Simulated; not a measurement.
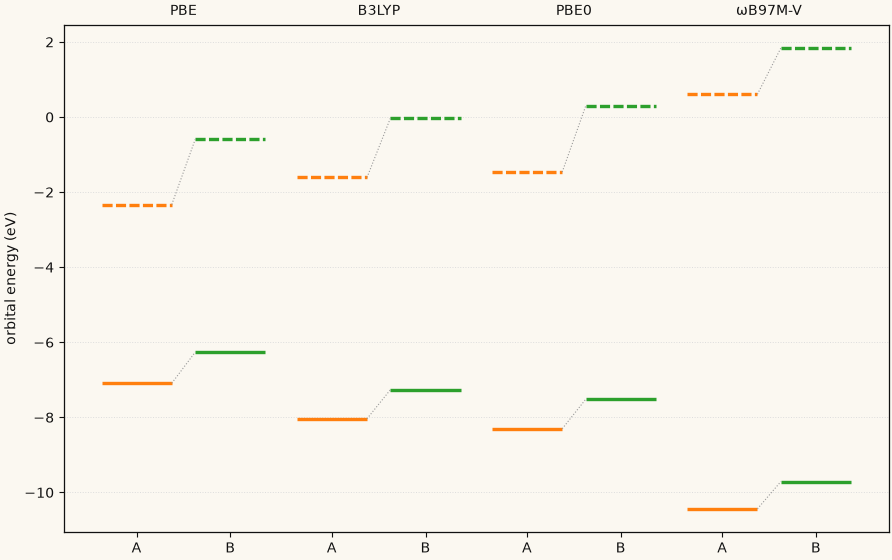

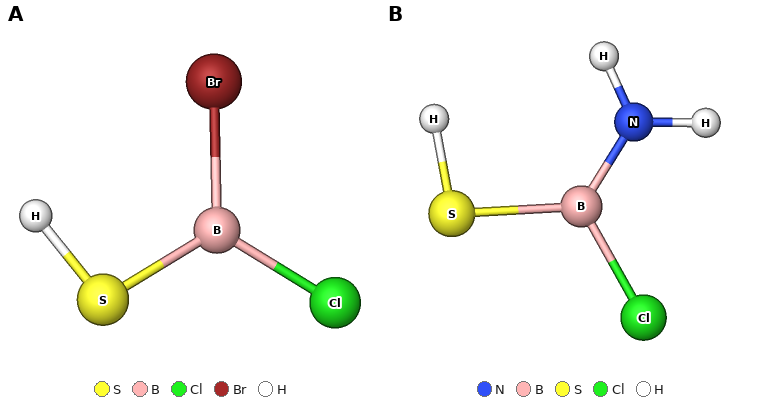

One change: A, BHSBrCl (SMILES SB(Cl)Br), becomes B, BNH₃SCl (SMILES NB(S)Cl). Br on B is replaced by NH₂. HOMO (solid) and LUMO (dashed) computed in def2-TZVPP at PBE0-D4/def2-TZVP geometries, both minima by their frequencies, gas phase. Empty levels above zero depend strongly on the basis.

What does the change do to HOMO and LUMO?

Answer. PBE: the HOMO rises by 0.83 eV, the LUMO rises by 1.74 eV, and the separation goes from 4.76 to 5.67 eV. B3LYP: the HOMO rises by 0.77 eV, the LUMO rises by 1.58 eV, and the separation goes from 6.43 to 7.23 eV. PBE0: the HOMO rises by 0.78 eV, the LUMO rises by 1.75 eV, and the separation goes from 6.84 to 7.81 eV. ωB97M-V: the HOMO rises by 0.73 eV, the LUMO rises by 1.23 eV, and the separation goes from 11.04 to 11.55 eV.

Do the functionals agree on the effect?

Answer. They agree on the direction for both levels; the HOMO shift lies between 0.73 and 0.83 eV and the LUMO shift between 1.23 and 1.75 eV, while the separations themselves differ by up to 6.3 eV between functionals.
